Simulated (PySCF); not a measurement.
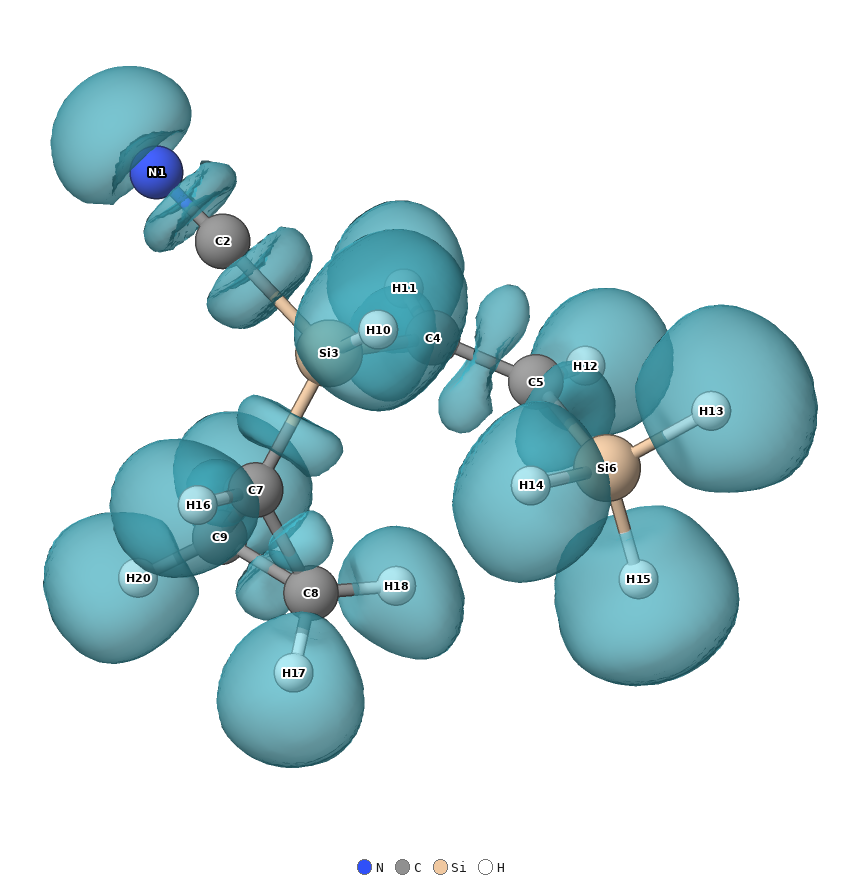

C$_{6}$H$_{11}$NSi$_{2}$. Isosurface of the ELF at 0.8 (cyan), seen across its widest extent. Core shells and regions of very low density are left out.

Geometry: PBE0-D3(BJ)/def2-SVP.

All numbers below come from PySCF, PBE0/pcSseg-1, SCF density, gas phase, non-relativistic.

The calculation's input:

```
{"job": {"kind": "nmr", "xc": "PBE0", "basis": "pcSseg-1"}, "charge": 0, "multiplicity": 1}
N     -0.681918    -1.739845    -3.762546
C     -0.356855    -1.097779    -2.852766
Si     0.154454    -0.072510    -1.375275
C      0.958959    -1.280568    -0.185336
C      1.743313    -0.971053     0.864536
Si     2.290417     0.741111     1.407364
C     -1.383114     0.686472    -0.657545
C     -1.540822     0.898478     0.830025
C     -2.332803    -0.165645     0.152543
H      1.106410     0.942722    -1.905216
H      0.740910    -2.342831    -0.368294
H      2.121626    -1.805191     1.474956
H      3.780754     0.836768     1.365519
H      1.695178     1.780301     0.515866
H      1.842535     0.989129     2.812212
H     -1.857345     1.441947    -1.294371
H     -2.052381     1.808331     1.154063
H     -0.729820     0.583232     1.494215
H     -2.060159    -1.208345     0.344040
H     -3.403528    -0.008588    -0.000345
```

Launched as:

```sh
OMP_NUM_THREADS=1 python probes_run.py task.json out
```

Q: What do the ELF domains correspond to?

A: At this value the surface marks out four regions between bonded C–C atoms (shared pairs), one region between bonded C–N atoms (shared pairs), four regions between bonded C–Si atoms (shared pairs), eleven regions around hydrogen nuclei and one lobe on N, pointing away from the bonds (lone pairs).

Values along some short contacts:
C–N (1.16 Å): the ELF peaks at about 0.85 between the atoms (a multiple bond). C–C (1.35 Å): the ELF peaks at about 0.90 between the atoms (a covalent bond).

The PBE0/pcSseg-1 NMR shielding run behind this (20 atoms in its input) needed 1.9 min of wall time on one thread of Arm Neoverse N1, with a peak memory of 1.1 GiB. The host was shared with other jobs.
